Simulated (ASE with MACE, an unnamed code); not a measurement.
# A sinusoid for the slip curve: generalised stacking fault on (111) of Si (shuffle set)

The cell holds 16 atoms: 16 Si. Its edges and angles: a = 3.867 Å, b = 3.867 Å, c = 25.359 Å, α = 85.6°, β = 85.6°, γ = 60.0°. It derives from Si. 64 atoms of Si, stacked on (1 1 1); one fault a cell: the periodic image above is shifted rigidly by 0.000 Å along the in-plane vector of length 3.867 Å (<110> type); atoms relaxed along the normal alone with the MACE-MP-0b2 potential. Lattice constants are starting values near those of PBE. Folded to one surface cell (a quarter of the atoms).

Calculated with the unnamed code: Kohn-Sham DFT, PBEsol, PAW (set soft_2), plane waves; cutoff 420 eV, k-mesh 5×5×1, fermi-dirac smearing of 0.025 eV. The cell described is the unshifted one. Its image above is shifted by x, atoms are relaxed along the normal alone (with PBE), and the energy is counted from the unshifted cell over the area of the fault.

| slip x (Å) | fault energy (mJ/m²) |
| --- | --- |
| 0.000 | 0 |
| 0.322 | 63.49 |
| 0.644 | 252.0 |
| 0.967 | 552.4 |
| 1.289 | 935.1 |
| 1.611 | 1309 |
| 1.934 | 1466 |
| 2.256 | 1302 |
| 2.578 | ? |
| 2.900 | 552.4 |
| 3.223 | 252.0 |
| 3.545 | 63.47 |

Task: Fit a squared sine to the rows given and interpolate to the withheld row.

**Working.**

The simplest curve with the period of the slip vector, p = 3.867 Å, is γ = γ0 sin²(πx/p), a line through the origin in u = sin²(πx/p).

| u | v (mJ/m²) |
| --- | --- |
| 0.0668858 | 63.4906 |
| 0.249648 | 251.998 |
| 0.500203 | 552.419 |
| 0.750000 | 935.120 |
| 0.932911 | 1308.87 |
| 1.000000 | 1466.47 |
| 0.932911 | 1302.18 |
| 0.500203 | 552.399 |
| 0.249648 | 251.994 |
| 0.0668858 | 63.4740 |

For a line through the origin, slope = Σuv / Σu² = 5290.6 / 3.9371 = 1344.

At x = 2.578 Å, u = 0.7500.

Prediction at 2.578: 1008 mJ/m². The run gave 931.4 mJ/m², so the fit is high by 76 mJ/m² (8.2 % of the value).

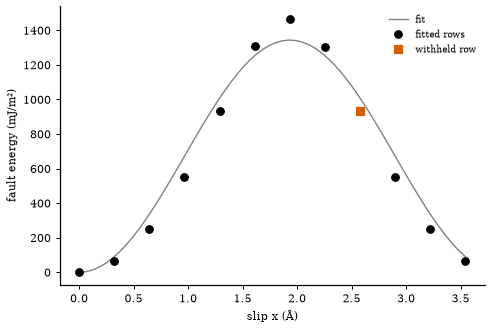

The fit, the rows that it rests on and the withheld row.

So γ0 = 1344 mJ/m², and the steepest slope of the fitted curve, πγ0/p, is 10.9 GPa. The row at 1.289 Å, its mirror image about half the vector, holds 935.1 mJ/m². Among the rows given, the largest miss of the fit is at 1.934, by 123 mJ/m² (8.4 % of the range of the table).

Limits: Rigid slip in the plane; the cell's length along the normal is held. The cell and its k-mesh tilt with the slip, which can add an error that grows with it.

Measured cost of this study's runs, whether or not they are used above (unnamed code, Si, 16 atoms), all on 4 threads of Intel Xeon Platinum 8488C (Sapphire Rapids), shared host:

| run | level | k-mesh | cutoff | runs | wall time |
| --- | --- | --- | --- | --- | --- |
| SCF | PBE | 5×5×1 | 420 eV | 1 | 2.8 s |
| relaxation of atoms | PBE | 5×5×1 | 420 eV | 12 | 4.1 to 8.1 s each |
| SCF and DOS | PBE | 5×5×1 | 420 eV | 12 | 3.6 to 4.3 s each |
| SCF | r2SCAN | 5×5×1 | 500 eV | 12 | 6.4 to 7.6 s each |
| SCF | PBE | 8×8×1 | 420 eV | 12 | 5 to 6.1 s each |
| SCF | PBEsol | 5×5×1 | 420 eV | 12 | 2.1 to 2.6 s each |

[Hosts, paths, dates, database ids (printed as entryN), source tags and the programs' standing remarks are cut or masked in the printed files.]
